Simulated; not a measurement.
# HfSi (CsCl type): from the first guess to the electronic structure

Task: find the zero-pressure cell of HfSi (CsCl type) and describe its electrons. The cell was built by placing the elements on the sites of a structure type; the runs don't test whether it is the stable form.

Program: an electronic-structure code. Level of theory: DFT r²SCAN, scalar-relativistic, plane waves, PAW (the target; the first runs use scalar-relativistic PBE). These are calculated values, not measurements.

2 further runs of the same task are left out: 2 that didn't finish. Runs told in other sessions of the task aren't counted.

### Step 1. Starting point

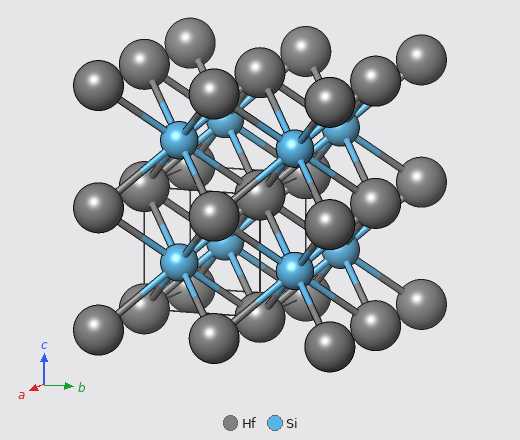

The starting structure, seen slightly off an axis (hafnium grey, silicon blue). 2×2×2 cells are drawn. Atoms on the faces are drawn again on the opposite ones.

Structure file:

```cif
data_structure
_symmetry_space_group_name_H-M 'P 1'
_symmetry_Int_Tables_number 1
_cell_length_a 3.2949
_cell_length_b 3.2949
_cell_length_c 3.2949
_cell_angle_alpha 90.000
_cell_angle_beta 90.000
_cell_angle_gamma 90.000
_cell_volume 35.77
loop_
_atom_site_label
_atom_site_type_symbol
_atom_site_fract_x
_atom_site_fract_y
_atom_site_fract_z
_atom_site_occupancy
Hf1 Hf 0.00000 0.00000 0.00000 1
Si1 Si 0.50000 0.50000 0.50000 1
```

### Step 2. The first run (PBE, 6×6×6 mesh)

input.yaml

```yaml
crystal:
  lattice:
    - [3.2948803381, 0.0, 0.0]
    - [0.0, 3.2948803381, 0.0]
    - [0.0, 0.0, 3.2948803381]
  atoms:
    - { symbol: Hf, position: [0.0, 0.0, 0.0] }
    - { symbol: Si, position: [0.5, 0.5, 0.5] }
basis:
  ecutwfc: 420
  ecutrho_ratio: 4
kpoints:
  mp_grid: { grid: [6, 6, 6] }
hamiltonian:
  xc: pbe
scf:
  occupations: { method: gaussian, width: 0.05 }
output:
  forces: true
  stress: true
  eigenvalues: true
```

The run is started by

```sh
$ dft run input.yaml --threads 2 --pin off --max-ram 2662MiB --backend cpu --events-out ev --progress --plain --runs-dir out
```

The program printed (excerpt; [...] marks lines left out):

```text
Warning: RAYON_NUM_THREADS=2 ignored (pool sized by the plan → 2); use --threads N
[...]
Pseudopotentials: kind: paw
Pseudopotential: Hf, paw, valence charge 26, recommended cutoff 420 eV (normal), Hf.paw
Pseudopotential: Si, paw, valence charge 4, recommended cutoff 420 eV (normal), Si.paw
Functional definition: PBE
[...]
Crystal: 2 atoms, lattice volume = 35.770 Å³
Basis set: ecut = 420 eV, 739 PW (Γ), exchange–correlation on 48×48×48 points (8 copies of the dense FFT grid, shifted against one another)
Bands: 19, of which v1, the nominal top of the filled ones, is band 15 counted from 1 (14 counted from 0)
Symmetry: 48 space group operations
Space group: Pm-3m (ITA 221), of the structure as read, at distance tolerance 3.3e-5 Å
k-points: 20 of 216
[...]
SCF iter   1: F=—  HF=-16357.702885 eV  |F-HF|=—  |Δ(HF+E_count)|=         —  Δρ=4.37e-3  dr2=7.60e-3  ethr=1.77e-3  ⟨swp⟩=5.2  Hψ=1697  notcnv=0
[...]
SCF iter   6: F=-16357.702218 eV  HF=-16357.702218 eV  |F-HF|=3.97e-9  |Δ(HF+E_count)|=   1.05e-6  Δρ=6.09e-6  dr2=9.30e-9  ethr=3.33e-10  ⟨swp⟩=4.2  Hψ=1857  notcnv=0
[...]
SCF converged after 6 iterations
Free energy (F): -16357.702218 eV
[...]
E sigma→0 (E₀):  -16357.700498 eV
Entropy (-TS):   -0.003439 eV (-1.719 meV/atom)
Fermi energy:    16.685572 eV
[...]
--- Forces (eV/Å), atoms counted from 1 ---
  atom   1  Hf    -0.00000000    -0.00000000    -0.00000000
  atom   2  Si     0.00000000     0.00000000     0.00000000
[...]
--- Stress (GPa, compression-positive) ---
       -1.382347      -0.000000       0.000000
        0.000000      -1.382347       0.000000
        0.000000       0.000000      -1.382347
  P = ⅓ Tr σ = -1.3823 GPa (-13.823 kbar)
--- Band table (eV; the first three rows and the last of 20) ---
  k-point 0: bands = ["-45.1715", "-13.7354", "-13.7354", "-13.7354", "4.8495", "4.8495", "4.8495", "4.8521", "4.8688", "4.8688", "4.8688", "5.5813", "14.8687", "14.8687", "18.5319", "18.5319", "18.5319", "20.3150", "20.3150"]
[...]
```

Wall time 0.55 s (2 threads of Arm Neoverse V2, shared host); peak memory 0.28 GiB.

In short: volume 17.885 Å³/atom, pressure -1.38 GPa, a metal on this mesh.

### Step 3. Stepping to 17.720 Å³/atom (PBE, 6×6×6 mesh)

input.yaml: that of step 2 with these lines changed.

```diff
@@ -2,5 +2,5 @@
   lattice:
-    - [3.2948803381, 0.0, 0.0]
-    - [0.0, 3.2948803381, 0.0]
-    - [0.0, 0.0, 3.2948803381]
+    - [3.2847276007, 0.0, 0.0]
+    - [0.0, 3.2847276007, 0.0]
+    - [0.0, 0.0, 3.2847276007]
   atoms:
```

The run is started by

```sh
$ dft run input.yaml --threads 2 --pin off --max-ram 2662MiB --backend cpu --events-out ev --progress --plain --runs-dir out
```

The program printed (excerpt; [...] marks lines left out):

```text
Warning: RAYON_NUM_THREADS=2 ignored (pool sized by the plan → 2); use --threads N
[...]
[... 4 set-up lines as earlier in the session ...]
[...]
Crystal: 2 atoms, lattice volume = 35.440 Å³
Basis set: ecut = 420 eV, 739 PW (Γ), exchange–correlation on 48×48×48 points (8 copies of the dense FFT grid, shifted against one another)
Bands: 19, of which v1, the nominal top of the filled ones, is band 15 counted from 1 (14 counted from 0)
[... 2 set-up lines as earlier in the session ...]
k-points: 20 of 216
[...]
SCF iter   1: F=—  HF=-16357.704520 eV  |F-HF|=—  |Δ(HF+E_count)|=         —  Δρ=4.33e-3  dr2=7.32e-3  ethr=1.77e-3  ⟨swp⟩=5.2  Hψ=1699  notcnv=0
[...]
SCF iter   6: F=-16357.703870 eV  HF=-16357.703870 eV  |F-HF|=3.70e-9  |Δ(HF+E_count)|=   9.35e-7  Δρ=5.56e-6  dr2=8.27e-9  ethr=3.33e-10  ⟨swp⟩=4.2  Hψ=1839  notcnv=0
[...]
SCF converged after 6 iterations
Free energy (F): -16357.703870 eV
[...]
E sigma→0 (E₀):  -16357.702214 eV
Entropy (-TS):   -0.003312 eV (-1.656 meV/atom)
Fermi energy:    16.857187 eV
[...]
--- Forces (eV/Å), atoms counted from 1 ---
  atom   1  Hf    -0.00000000     0.00000000    -0.00000000
  atom   2  Si    -0.00000000     0.00000000     0.00000000
[...]
--- Stress (GPa, compression-positive) ---
       -0.225143       0.000000       0.000000
        0.000000      -0.225143       0.000000
       -0.000000       0.000000      -0.225143
  P = ⅓ Tr σ = -0.2251 GPa (-2.251 kbar)
--- Band table (eV; the first three rows and the last of 20) ---
  k-point 0: bands = ["-44.9676", "-13.5326", "-13.5326", "-13.5326", "5.0542", "5.0542", "5.0542", "5.0572", "5.0739", "5.0739", "5.0739", "5.7012", "15.0115", "15.0115", "18.7313", "18.7313", "18.7313", "20.5212", "20.5212"]
[...]
```

Run time: 0.55 s. Hardware: 2 threads of Arm Neoverse V2, shared host; peak memory 0.28 GiB.

This gives: volume 17.720 Å³/atom, pressure -0.23 GPa, no gap.

### Step 4. First run at r²SCAN

input.yaml: that of step 3 with these lines changed.

```diff
@@ -9,8 +9,8 @@
 basis:
-  ecutwfc: 420
+  ecutwfc: 500
   ecutrho_ratio: 4
 kpoints:
-  mp_grid: { grid: [6, 6, 6] }
+  mp_grid: { grid: [10, 10, 10] }
 hamiltonian:
-  xc: pbe
+  xc: r2scan
 scf:
```

The run is started by

```sh
$ dft run input.yaml --threads 2 --pin off --max-ram 2662MiB --backend cpu --events-out ev --progress --plain --runs-dir out
```

The program printed (excerpt; [...] marks lines left out):

```text
Warning: RAYON_NUM_THREADS=2 ignored (pool sized by the plan → 2); use --threads N
[...]
[... 1 set-up line as earlier in the session ...]
Pseudopotential: Hf, paw, valence charge 26, recommended cutoff 500 eV (meta_gga), Hf.paw
Pseudopotential: Si, paw, valence charge 4, recommended cutoff 500 eV (meta_gga), Si.paw
Functional definition: r2SCAN
[...]
Crystal: 2 atoms, lattice volume = 35.440 Å³
Basis set: ecut = 500 eV, 895 PW (Γ), exchange–correlation on 96×96×96 points (64 copies of the dense FFT grid, shifted against one another)
Bands: 19, of which v1, the nominal top of the filled ones, is band 15 counted from 1 (14 counted from 0)
[... 2 set-up lines as earlier in the session ...]
k-points: 56 of 1000
[...]
SCF iter   1: F=—  HF=-16372.515131 eV  |F-HF|=—  |Δ(HF+E_count)|=         —  Δρ=8.43e-3  dr2=3.05e-2  dr2_τ=2.28e-2  ethr=1.77e-3  ⟨swp⟩=5.1  Hψ=4632  notcnv=0
[...]
SCF iter   7: F=-16372.525777 eV  HF=-16372.525777 eV  |F-HF|=5.88e-10  |Δ(HF+E_count)|=   1.30e-6  Δρ=1.05e-5  dr2=2.16e-8  dr2_τ=1.28e-9  ethr=3.33e-10  ⟨swp⟩=3.4  Hψ=4963  notcnv=0
[...]
SCF converged after 7 iterations
Free energy (F): -16372.525777 eV
[...]
E sigma→0 (E₀):  -16372.523659 eV
Entropy (-TS):   -0.004236 eV (-2.118 meV/atom)
Fermi energy:    16.845903 eV
[...]
--- Forces (eV/Å), atoms counted from 1 ---
  atom   1  Hf    -0.00000000     0.00000000     0.00000000
  atom   2  Si    -0.00000000     0.00000000    -0.00000000
[...]
--- Stress (GPa, compression-positive) ---
       -1.553314       0.000000       0.000000
        0.000000      -1.553314       0.000000
        0.000000       0.000000      -1.553314
  P = ⅓ Tr σ = -1.5533 GPa (-15.533 kbar)
--- Band table (eV; the first three rows and the last of 56) ---
  k-point 0: bands = ["-46.8152", "-14.7191", "-14.7191", "-14.7191", "4.7433", "4.7433", "4.7433", "4.7511", "4.7614", "4.7614", "4.7614", "5.0291", "14.8601", "14.8601", "18.7946", "18.7946", "18.7946", "20.7744", "20.7744"]
[...]
```

It took 2.3 s on 2 threads of Arm Neoverse V2, shared host; peak memory 0.4 GiB.

Result: volume 17.720 Å³/atom, pressure -1.55 GPa, a metal on this mesh.

### Step 5. Stepping to 17.537 Å³/atom

input.yaml: that of step 4 with these lines changed.

```diff
@@ -2,5 +2,5 @@
   lattice:
-    - [3.2847276007, 0.0, 0.0]
-    - [0.0, 3.2847276007, 0.0]
-    - [0.0, 0.0, 3.2847276007]
+    - [3.2733499874, 0.0, 0.0]
+    - [0.0, 3.2733499874, 0.0]
+    - [0.0, 0.0, 3.2733499874]
   atoms:
```

The run is started by

```sh
$ dft run input.yaml --threads 2 --pin off --max-ram 2662MiB --backend cpu --events-out ev --progress --plain --runs-dir out
```

The program printed (excerpt; [...] marks lines left out):

```text
Warning: RAYON_NUM_THREADS=2 ignored (pool sized by the plan → 2); use --threads N
[...]
[... 4 set-up lines as earlier in the session ...]
[...]
Crystal: 2 atoms, lattice volume = 35.073 Å³
Basis set: ecut = 500 eV, 895 PW (Γ), exchange–correlation on 96×96×96 points (64 copies of the dense FFT grid, shifted against one another)
Bands: 19, of which v1, the nominal top of the filled ones, is band 15 counted from 1 (14 counted from 0)
[... 2 set-up lines as earlier in the session ...]
k-points: 56 of 1000
[...]
SCF iter   1: F=—  HF=-16372.516600 eV  |F-HF|=—  |Δ(HF+E_count)|=         —  Δρ=8.50e-3  dr2=3.11e-2  dr2_τ=2.30e-2  ethr=1.77e-3  ⟨swp⟩=5.1  Hψ=4643  notcnv=0
[...]
SCF iter   7: F=-16372.527833 eV  HF=-16372.527833 eV  |F-HF|=1.66e-9  |Δ(HF+E_count)|=   1.29e-6  Δρ=1.05e-5  dr2=2.03e-8  dr2_τ=1.27e-9  ethr=3.33e-10  ⟨swp⟩=3.3  Hψ=4937  notcnv=0
[...]
SCF converged after 7 iterations
Free energy (F): -16372.527833 eV
[...]
E sigma→0 (E₀):  -16372.525746 eV
Entropy (-TS):   -0.004174 eV (-2.087 meV/atom)
Fermi energy:    17.041056 eV
[...]
--- Forces (eV/Å), atoms counted from 1 ---
  atom   1  Hf    -0.00000000     0.00000000     0.00000000
  atom   2  Si    -0.00000000     0.00000000     0.00000000
[...]
--- Stress (GPa, compression-positive) ---
       -0.228979       0.000000       0.000000
       -0.000000      -0.228979      -0.000000
        0.000000      -0.000000      -0.228979
  P = ⅓ Tr σ = -0.2290 GPa (-2.290 kbar)
--- Band table (eV; the first three rows and the last of 56) ---
  k-point 0: bands = ["-46.5807", "-14.4860", "-14.4860", "-14.4860", "4.9784", "4.9784", "4.9784", "4.9868", "4.9970", "4.9970", "4.9970", "5.1621", "15.0194", "15.0194", "19.0213", "19.0213", "19.0213", "21.0099", "21.0099"]
[...]
```

It took 2.2 s on 2 threads of Arm Neoverse V2, shared host; peak memory 0.4 GiB.

Result: volume 17.537 Å³/atom, pressure -0.23 GPa, metallic.

### Step 6. Volume 17.506 Å³/atom

input.yaml: that of step 5 with these lines changed.

```diff
@@ -2,5 +2,5 @@
   lattice:
-    - [3.2733499874, 0.0, 0.0]
-    - [0.0, 3.2733499874, 0.0]
-    - [0.0, 0.0, 3.2733499874]
+    - [3.2714395855, 0.0, 0.0]
+    - [0.0, 3.2714395855, 0.0]
+    - [0.0, 0.0, 3.2714395855]
   atoms:
```

The run is started by

```sh
$ dft run input.yaml --threads 2 --pin off --max-ram 2662MiB --backend cpu --events-out ev --progress --plain --runs-dir out
```

The program printed (excerpt; [...] marks lines left out):

```text
Warning: RAYON_NUM_THREADS=2 ignored (pool sized by the plan → 2); use --threads N
[...]
[... 4 set-up lines as earlier in the session ...]
[...]
Crystal: 2 atoms, lattice volume = 35.012 Å³
Basis set: ecut = 500 eV, 895 PW (Γ), exchange–correlation on 96×96×96 points (64 copies of the dense FFT grid, shifted against one another)
Bands: 19, of which v1, the nominal top of the filled ones, is band 15 counted from 1 (14 counted from 0)
[... 2 set-up lines as earlier in the session ...]
k-points: 56 of 1000
[...]
SCF iter   1: F=—  HF=-16372.516540 eV  |F-HF|=—  |Δ(HF+E_count)|=         —  Δρ=8.51e-3  dr2=3.12e-2  dr2_τ=2.30e-2  ethr=1.77e-3  ⟨swp⟩=5.1  Hψ=4631  notcnv=0
[...]
SCF iter   7: F=-16372.527877 eV  HF=-16372.527877 eV  |F-HF|=1.82e-9  |Δ(HF+E_count)|=   1.29e-6  Δρ=1.05e-5  dr2=2.02e-8  dr2_τ=1.27e-9  ethr=3.33e-10  ⟨swp⟩=3.3  Hψ=4926  notcnv=0
[...]
SCF converged after 7 iterations
Free energy (F): -16372.527877 eV
[...]
E sigma→0 (E₀):  -16372.525797 eV
Entropy (-TS):   -0.004161 eV (-2.080 meV/atom)
Fermi energy:    17.074028 eV
[...]
--- Forces (eV/Å), atoms counted from 1 ---
  atom   1  Hf    -0.00000000    -0.00000000     0.00000000
  atom   2  Si    -0.00000000     0.00000000     0.00000000
[...]
--- Stress (GPa, compression-positive) ---
       -0.000150      -0.000000       0.000000
        0.000000      -0.000150       0.000000
        0.000000       0.000000      -0.000150
  P = ⅓ Tr σ = -0.0001 GPa (-0.001 kbar)
--- Band table (eV; the first three rows and the last of 56) ---
  k-point 0: bands = ["-46.5412", "-14.4466", "-14.4466", "-14.4466", "5.0181", "5.0181", "5.0181", "5.0265", "5.0367", "5.0367", "5.0367", "5.1847", "15.0463", "15.0463", "19.0597", "19.0597", "19.0597", "21.0496", "21.0496"]
[...]
```

Wall time 2.2 s (2 threads of Arm Neoverse V2, shared host); peak memory 0.4 GiB.

This gives: volume 17.506 Å³/atom, pressure 0.00 GPa, metallic.

### Step 7. The volume search in one table

```tsv
step	level	mesh	relaxed	volume (Å³/atom)	pressure (GPa)
2	PBE	6×6×6	nothing	17.885	-1.38
3	PBE	6×6×6	nothing	17.720	-0.23
4	r²SCAN	10×10×10	nothing	17.720	-1.55
5	r²SCAN	10×10×10	nothing	17.537	-0.23
6	r²SCAN	10×10×10	nothing	17.506	0.00
```

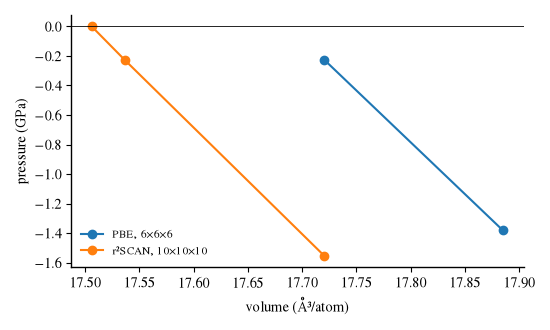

Pressure against volume, run by run.

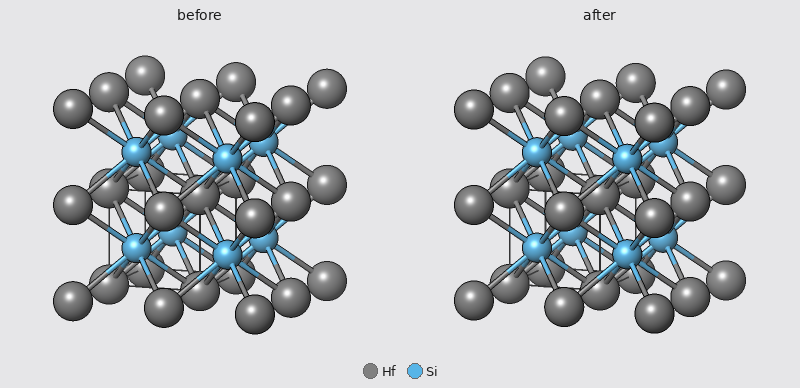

The structure before (left) and after (right), at one scale.

How the cell compares, before and after:

| cell as typed | before | after | change |
| --- | --- | --- | --- |
| a (Å) | 3.295 | 3.271 | -0.7 % |
| b (Å) | 3.295 | 3.271 | -0.7 % |
| c (Å) | 3.295 | 3.271 | -0.7 % |
| volume (Å³/atom) | 17.885 | 17.506 | -2.1 % |
| shortest distance (Å) | 2.853 | 2.833 | -0.7 % |
| space group | Pm-3m | Pm-3m | same |

[end of part 1 of 2]
